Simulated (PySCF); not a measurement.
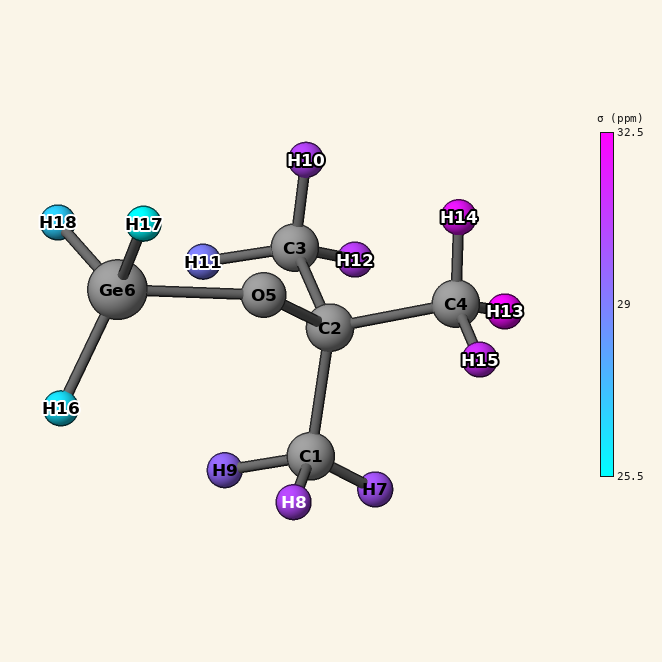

Atoms are coloured by their isotropic NMR shieldings (H only, the others grey). Geometry: a frame of a GFN2-xTB molecular-dynamics simulation, not a minimum. Properties computed with GIAO PBE0/pcSseg-1 NMR shielding, non-relativistic, gas phase (PySCF 2.14.0).

### Which H atom is the most shielded (lowest chemical shift)?

H13 (32.23 ppm).

### Which H atom is the least shielded (highest chemical shift)?

H17 (25.56 ppm).

### How wide is the range of H shifts?

6.67 ppm.

List the isotropic NMR shieldings of the H atoms.

```
atom  σ (ppm)
  H7    30.13
  H8    30.48
  H9    29.59
 H10    30.57
 H11    28.97
 H12    30.77
 H13    32.23
 H14    31.92
 H15    31.24
 H16    26.26
 H17    25.56
 H18    26.79
```

Timing: the PBE0/pcSseg-1 NMR shielding run behind this (18 atoms in its input) needed 66 s on one thread (processor not recorded).
